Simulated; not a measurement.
**CH$_{3}$ClF$_{3}$NW: density, localisation and related maps**

The calculation's input:

```
crystal:
  periodic: [false, false, false]
  atoms:
    - {symbol: C, position_ang: [0.514231, -1.711432, -0.064734]}
    - {symbol: N, position_ang: [0.073526, -0.368698, -0.011159]}
    - {symbol: W, position_ang: [-0.436056, 1.253140, 0.051550]}
    - {symbol: F, position_ang: [-2.302526, 1.205219, 0.143219]}
    - {symbol: F, position_ang: [-0.690118, 1.704495, -1.740993]}
    - {symbol: F, position_ang: [-0.509907, 1.621197, 1.879278]}
    - {symbol: Cl, position_ang: [1.532000, 2.434848, -0.017385]}
    - {symbol: H, position_ang: [1.606531, -1.735140, -0.115596]}
    - {symbol: H, position_ang: [0.188695, -2.249417, 0.829383]}
    - {symbol: H, position_ang: [0.106723, -2.205313, -0.950662]}
basis:
  gaussian: {orbitals: def2-TZVPP}
hamiltonian: {xc: pbe0, dispersion: d4}
output: {orbitals: {seedname: orbitals}}
```

Run with:

```sh
dft run in.yaml --threads 4 --pin off --events-out ev --progress --plain --max-ram 11315MiB
```

Geometry: PBE0-D4/def2-TZVP; core potentials replace the inner electrons of W.

The calculation used RKS PBE0-D4/def2-TZVPP.

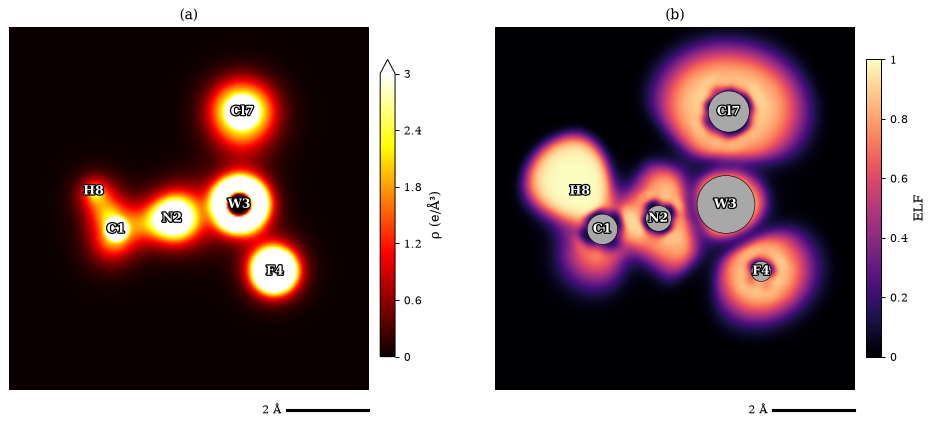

Figure 1. (a) electron density; (b) ELF on the plane of atoms F4, W3 and Cl7. Grey discs cover the atomic cores in the ELF map.

Question: Describe what can be read from this map.

Answer: Atoms in the plane: C, N, W, F, Cl and H.
C–N (1.41 Å): ρ at the midpoint is about 2 e/Å³; the ELF peaks at about 0.90 between the atoms: a shared electron pair.
W–N (1.70 Å): ρ is about 1.8 e/Å³ halfway; the ELF peaks at about 0.75 in the valence shell of N, 0.6 Å from its nucleus, and is about 0.35 at the midpoint.
W–F (1.87 Å): the density is about 1.1 e/Å³ at the midpoint; the ELF peaks at about 0.85 in the valence shell of F, 0.5 Å from its nucleus, and drops to about 0.25 between the two atoms.
W–Cl (2.30 Å): the density is about 0.74 e/Å³ at the midpoint; the ELF peaks at about 0.85 in the valence shell of Cl, 0.8 Å from its nucleus, and is about 0.45 at the midpoint.
C–H (1.09 Å): ρ at the midpoint is about 2 e/Å³; the ELF climbs to about 1 towards the hydrogen, as it does in any bond to H; an ordinary covalent bond to hydrogen.

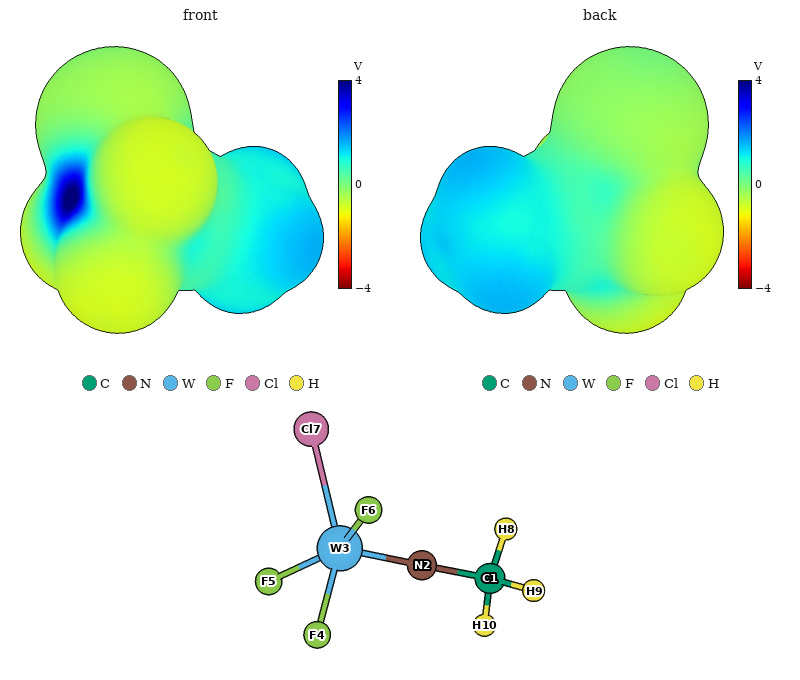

Figure 2. The electrostatic potential painted on the density surface at 0.002 e/bohr³, seen from the front and from behind; red is negative and blue positive. The bare structure is drawn below in the same view.

Question: Which sites attract a positive test charge, and which a negative one?

Answer: A positive charge is drawn to the negative regions and a negative charge to the positive ones. The most negative region (about −0.9 V, or −21 kcal/mol for a unit charge) lies over F4, F5 and F6, the most positive (about +3.8 V, or +88 kcal/mol for a unit charge) over W3.

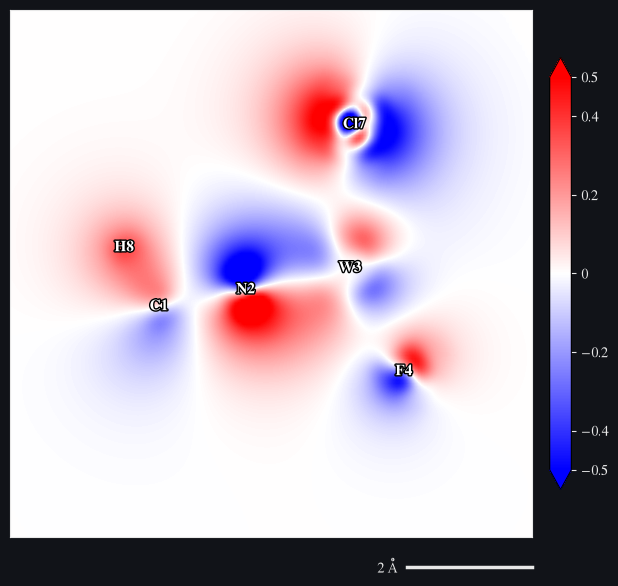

Figure 3. The HOMO on the plane of atoms N2, W3 and F4 (values in Å⁻³ᐟ²; the overall sign is arbitrary).

Question: Where does this orbital lie, and at what energy?

Answer: It lies mainly on Cl7 (about 40 %), N2 (about 30 %), W3 (about 10 %) and C1 (about 5 %); largely a combination of lone pairs on Cl7 and N2. Its energy is −8.89 eV.

Timing: the PBE0-D4/def2-TZVPP single point behind this (10 atoms in its input) took 6.5 s of wall time on 4 threads of Arm Neoverse V1. The host was shared with other jobs. The program was a development build.
